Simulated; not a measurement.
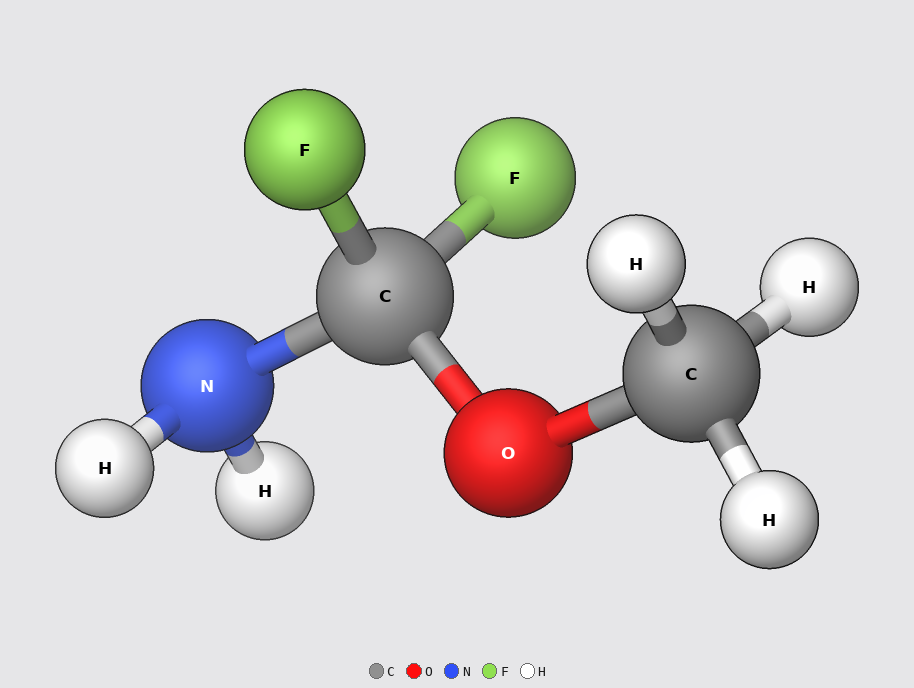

Ball-and-stick drawing of a structure.

The geometry was computed by an optimisation with PBE0-D4/def2-TZVP. No frequency run is at hand to confirm it as a minimum.

**Which formula does it have?**

C₂H₅F₂NO, 11 atoms: 2 carbon, 5 hydrogen, 2 fluorine, 1 nitrogen and 1 oxygen.

**Describe its rings.**

It has no ring.

**How many bonds of each kind are drawn?**

3 C–H, 2 C–O, 2 C–F, 2 N–H, 1 C–N.

The parts below concern this one geometry. Atoms keep their numbers from picture to picture.

## Shape

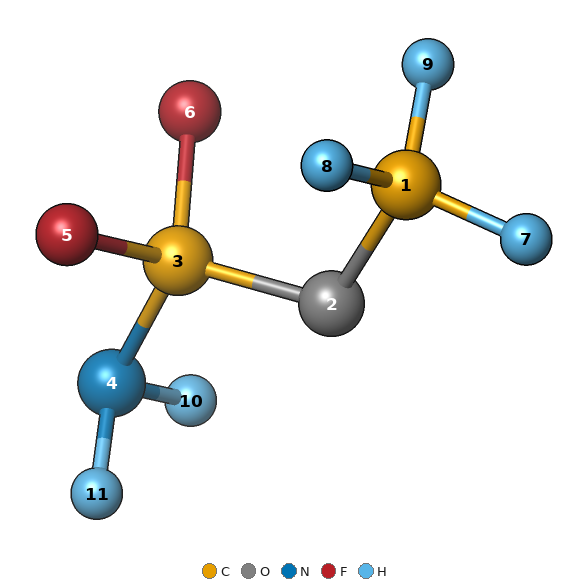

No frequency run is at hand to confirm it as a minimum.

Give the bond lengths.

| bond | length (Å) | order |
| --- | --- | --- |
| C1–O2 | 1.423 | single |
| C1–H7 | 1.088 | single |
| C1–H8 | 1.092 | single |
| C1–H9 | 1.092 | single |
| O2–C3 | 1.362 | single |
| C3–N4 | 1.404 | single |
| C3–F5 | 1.358 | single |
| C3–F6 | 1.358 | single |
| N4–H10 | 1.011 | single |
| N4–H11 | 1.011 | single |

## Dipole moment

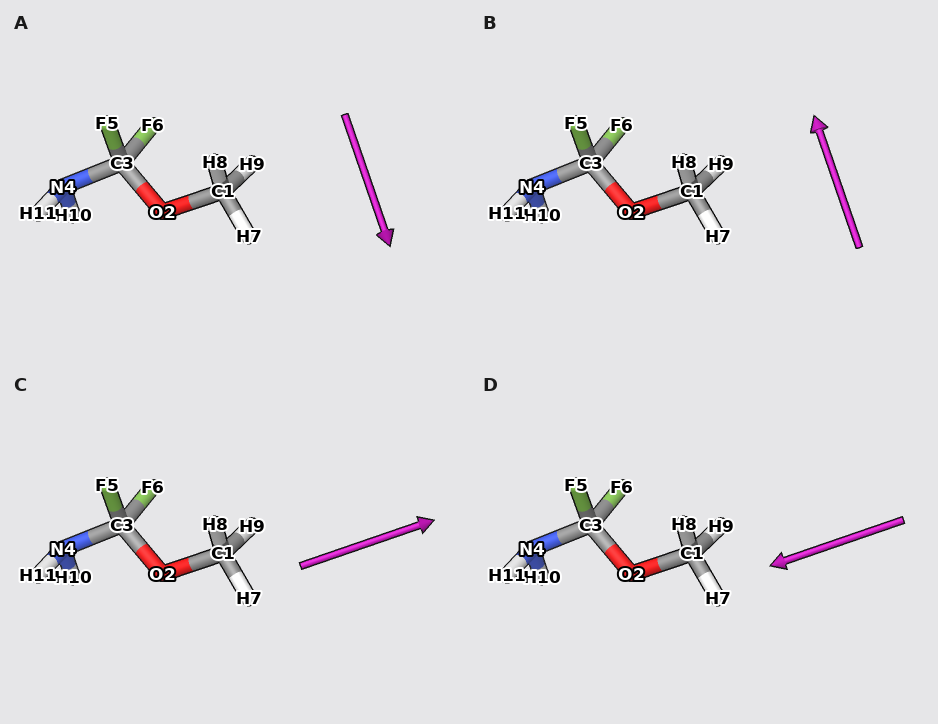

The same molecule four times, each with an arrow. No frequency run is at hand to confirm it as a minimum. Method: RKS PBE0-D4/def2-TZVP.

**Which arrow points along the dipole moment, from the negative to the positive end?**

A. The dipole moment is 2.28 D; it points from the side of F5, F6 to the side of H7 (the outermost atoms at the two ends).

## Levels of theory compared

No frequency run is at hand to confirm it as a minimum. Program: an electronic-structure code.

At this fixed geometry, give HOMO–LUMO gap (eV), HOMO energy (eV) at these levels: B3LYP-D4/def2-TZVPP; PBE-D4/def2-TZVPP; PBE0-D4/def2-TZVPP; r2SCAN-D4/def2-TZVPP; ωB97M-V/def2-TZVPP; ωB97X-V/def2-TZVPP.

```csv
level,HOMO–LUMO gap (eV),HOMO energy (eV)
B3LYP-D4/def2-TZVPP,8.90,−8.10
PBE-D4/def2-TZVPP,7.10,−6.75
PBE0-D4/def2-TZVPP,9.57,−8.37
r2SCAN-D4/def2-TZVPP,8.32,−7.12
ωB97M-V/def2-TZVPP,13.38,−10.83
ωB97X-V/def2-TZVPP,13.98,−10.92
```

## Charges

The questions are on Mulliken charges. No frequency run is at hand to confirm it as a minimum. Properties computed with RKS ωB97M-V/def2-TZVPP.

**Which atom carries the highest charge (most positive or least negative)?**

C3 (0.47 e).

**And the lowest?**

O2 (−0.29 e).

List the Mulliken charges.

```
atom  value (e)
  C1      −0.21
  O2      −0.29
  C3       0.47
  N4      −0.24
  F5      −0.20
  F6      −0.20
  H7       0.13
  H8       0.13
  H9       0.13
 H10       0.13
 H11       0.13
```

Mulliken values depend strongly on the basis set and can even reverse the polarity of a bond.

Wall time of the runs with 11 atoms in the input: PBE-D4/def2-TZVPP single point, 2.7 s; PBE0-D4/def2-TZVPP single point, 2.9 s; B3LYP-D4/def2-TZVPP single point, 4.3 s; r2SCAN-D4/def2-TZVPP single point, 4.7 s; wB97X-V/def2-TZVPP single point, 7 s; wB97M-V/def2-TZVPP single point, 9.5 s; PBE0-D4/def2-TZVP relaxation, 26 s. They ran on 4 threads of Intel Xeon Platinum 8259CL. Launch command: `dft run in.yaml --threads 4 --pin off --events-out ev --progress --plain --max-ram 10444MiB`. Each time covers all that its run computed. The hosts were shared, and the program was a development build.
